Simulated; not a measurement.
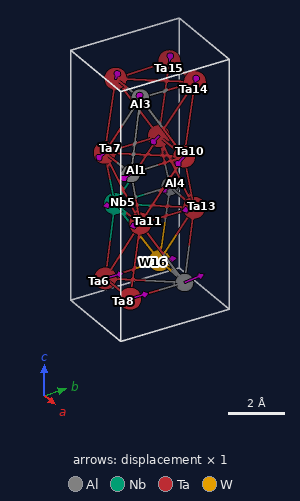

A relaxation of a crystal of Ta₁₀NbAl₄W (a generated structure, set up in P1) (coarse preliminary run). The starting structure is drawn; purple arrows show the displacements (the part carried along by the change of the cell is left out), at their true length.

Style: ball-and-stick. Shown: the cell of the calculation, slightly off an axis.

Case: elements placed on the hcp lattice at random.

All numbers below come from DFT PBE, scalar-relativistic, plane waves, PAW. Set-up: plane-wave cutoff 420 eV; k-point mesh 3 × 3 × 2; occupations gaussian; smearing width 0.1 eV; mesh shifted by (0, 0, 0.5); no spin polarisation; cell and atoms relaxed; force threshold 0.04 eV/Å; at most 50 steps.

> What did the optimiser do to the structure, and how much energy did it gain?

The atom that moves furthest relative to the cell is an Al atom (0.90 Å roughly along [1 3 0]). Largest moves by element: Al 0.90 Å, Ta 0.87 Å, W 0.76 Å, Nb 0.56 Å. The volume changes by −1.4 %, with a 5.890 → 6.230 Å (+5.8 %), b 5.890 → 5.681 Å (−3.6 %), c 9.425 → 9.768 Å (+3.6 %), α 90.0° → 74.9°, β 90.0° → 99.4°, γ 120.0° → 123.2°. Near-neighbour distances that change, for instance: Ta–Ta 2.924 → 4.493 Å, Ta–Ta 2.902 → 4.463 Å, Ta–Ta 5.053 → 3.504 Å, Ta–Ta 2.885 → 4.432 Å. New near contacts form, among them: Al–Ta (4.11 → 2.83 Å), Al–Ta (4.15 → 2.82 Å), Ta–Ta (4.12 → 2.88 Å), Ta–Ta (4.14 → 2.85 Å). Near contacts open, among them: Ta–Ta (2.89 → 4.43 Å), Ta–Ta (2.90 → 4.46 Å), Ta–Ta (2.92 → 4.49 Å). The space group stays P1 (No. 1). The energy falls by 183 meV per atom in 18 accepted moves (20 points after the start). Largest force component: 0.92 eV/Å at the start, 0.023 eV/Å at the end. The pressure goes from 0.10 to 0.02 GPa. The line search rejected the trial step at point 5 of the run, counted from 0. At 1 point the geometry stayed and the basis and grid were re-selected for the new cell (energy shift of 1.7 meV per atom at most each time).

Timing: the PBE cell relaxation behind this (16 atoms in its input) took 6.1 min of wall time on 4 threads of Arm Neoverse N1, with a peak memory of 1.1 GiB. The command was `dft run input.yaml --threads 4 --pin off --max-ram 9216MiB --backend cpu --events-out ev --progress --plain --runs-dir out`. The host was shared, and the program was a development build.
